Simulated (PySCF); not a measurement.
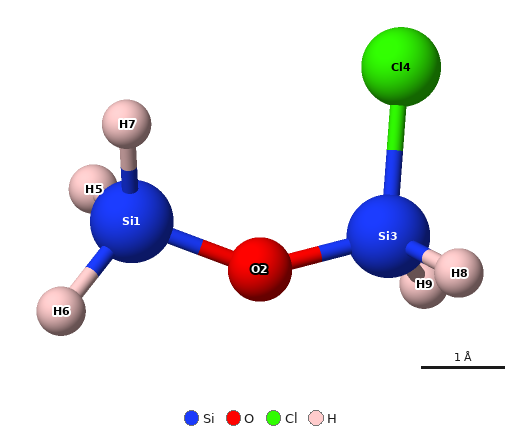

Figure 1. The structure as given in the input (ball-and-stick view, seen on its broad side; atoms are numbered from 1 in the order of the input). Bond lengths as drawn: Cl–Si 2.07 Å, H–Si 1.48 to 1.49 Å and O–Si 1.64 to 1.67 Å.

Run report: Si$_{2}$H$_{5}$ClO, NMR shielding calculation

System: Si$_{2}$H$_{5}$ClO.
Method: GIAO PBE0/6-31G NMR shielding, non-relativistic, gas phase (PySCF 2.14.0).

The geometry comes from this level: PBE0-D3(BJ)/def2-SVP. Figures and captions count atoms from 1; the log counts them from 0 in places.

## The input
```
{"job": {"kind": "nmr", "xc": "PBE0", "basis": "6-31G", "pop": true}, "charge": 0, "multiplicity": 1}
Si    -1.556564     0.227042     0.027976
O     -0.110852    -0.598900     0.118371
Si     1.519481    -0.450910    -0.010006
Cl     2.015288     1.555159    -0.126443
H     -1.803738     0.675305    -1.373661
H     -2.632103    -0.709667     0.453744
H     -1.529673     1.413236     0.931692
H      2.166788    -1.017070     1.199207
H      1.994557    -1.109163    -1.253323
```

The first line tells a small driver script what to run in PySCF; the rest is the geometry in Å.

Launch command:
```bash
OMP_NUM_THREADS=1 python <driver script> task.json out
```

## The program's output
```
coarse grid: 9064 points
cycle   1  E = -1116.7854604363  dE =  3.309e-01  |g| = 7.392e-01  |ddm| = 2.683e+00
cycle   2  E = -1116.5640324622  dE =  2.214e-01  |g| = 1.295e+00  |ddm| = 1.849e+00
cycle   3  E = -1116.8989760317  dE = -3.349e-01  |g| = 1.204e-01  |ddm| = 1.269e+00
cycle   4  E = -1116.9033177412  dE = -4.342e-03  |g| = 3.349e-02  |ddm| = 2.280e-01
cycle   5  E = -1116.9036761868  dE = -3.584e-04  |g| = 5.277e-03  |ddm| = 5.499e-02
cycle   6  E = -1116.9036868445  dE = -1.066e-05  |g| = 3.873e-04  |ddm| = 9.720e-03
cycle   7  E = -1116.9036869021  dE = -5.754e-08  |g| = 6.768e-05  |ddm| = 8.520e-04
final grid: 73672 points
cycle   8  E = -1116.8521547092  dE =  5.629e-08  |g| = 4.624e-03  |ddm| = 8.105e-03
cycle   9  E = -1116.8521468330  dE =  7.876e-06  |g| = 7.844e-03  |ddm| = 9.965e-03
cycle  10  E = -1116.8521588786  dE = -1.205e-05  |g| = 2.074e-04  |ddm| = 6.453e-03
cycle  11  E = -1116.8521588922  dE = -1.360e-08  |g| = 3.157e-05  |ddm| = 3.578e-04
cycle  12  E = -1116.8521588925  dE = -3.315e-10  |g| = 1.056e-05  |ddm| = 6.770e-05
```

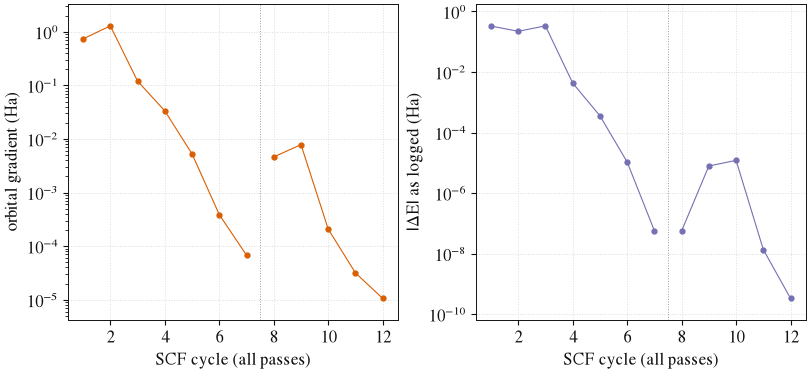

Figure 2. Convergence of the self-consistent field: orbital gradient and size of the energy change against the SCF cycle. The dotted line marks the change from a coarse to the final integration grid. The first 7 cycles use a coarse grid, the final grid takes over at cycle 8, and the field converges after 12 cycles in all.

```
converged SCF energy = -1116.8521588925

GIAO shielding tensors (ppm)
atom      isotropic    diamagn.    paramagn.     s11        s22        s33       span
  0 Si     449.553     878.179    -428.626    407.815    413.286    527.558    119.742
  1 O      324.334     406.486     -82.152    226.129    320.779    426.093    199.963
  2 Si     423.344     877.754    -454.410    387.467    415.055    467.510     80.043
  3 Cl     946.778    1148.076    -201.298    772.242    989.209   1078.882    306.640
  4 H       27.333      28.375      -1.042     23.117     25.799     33.083      9.967
  5 H       27.296      28.273      -0.977     23.062     25.574     33.253     10.191
  6 H       27.293      28.390      -1.097     22.935     26.263     32.681      9.747
  7 H       26.801      27.859      -1.058     22.198     24.606     33.600     11.401
  8 H       26.797      27.872      -1.075     22.180     24.622     33.589     11.410
```

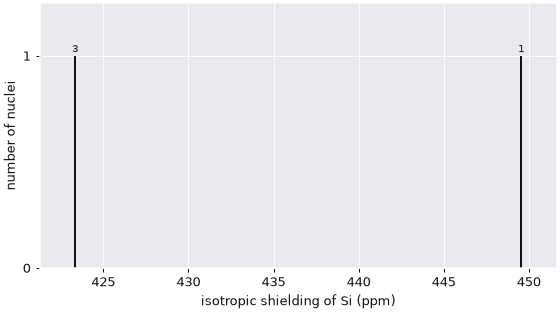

Figure 3. Isotropic shieldings of the silicon nuclei in this fixed geometry, labelled by atom number; shielding grows to the right, so chemical shift grows to the left. The least shielded is Si3 (423.3 ppm), the most shielded Si1 (449.6 ppm).

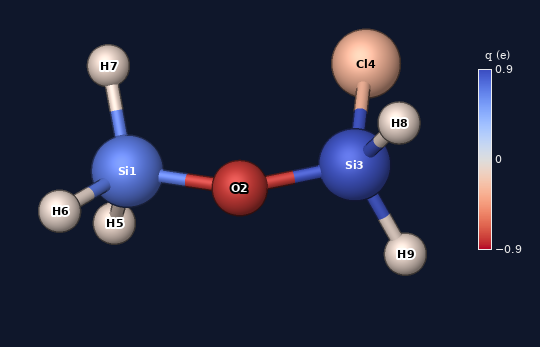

Figure 4. IAO charges, as the colour of each atom (ball-and-stick view, seen at a tilt; atoms are numbered from 1 in the order of the input). By element: Si +0.70 to +0.85, O −0.79, Cl −0.31 and H −0.10 to −0.08 e.

## Results in brief

```csv
quantity,value
outcome,converged
total energy,−1116.852159 hartree
HOMO,−8.61 eV
LUMO,0.06 eV
dipole moment,1.44 D
"isotropic shielding, Si",423.3 to 449.6 ppm
"isotropic shielding, O",324.3 ppm
"isotropic shielding, Cl",946.8 ppm
"isotropic shielding, H",26.8 to 27.3 ppm
hardware,"1 CPU thread, shared host"
wall time,4 s
peak memory,0.37 GiB
```

Hardware used: one thread of Arm Neoverse V1. The machine was shared with other jobs.
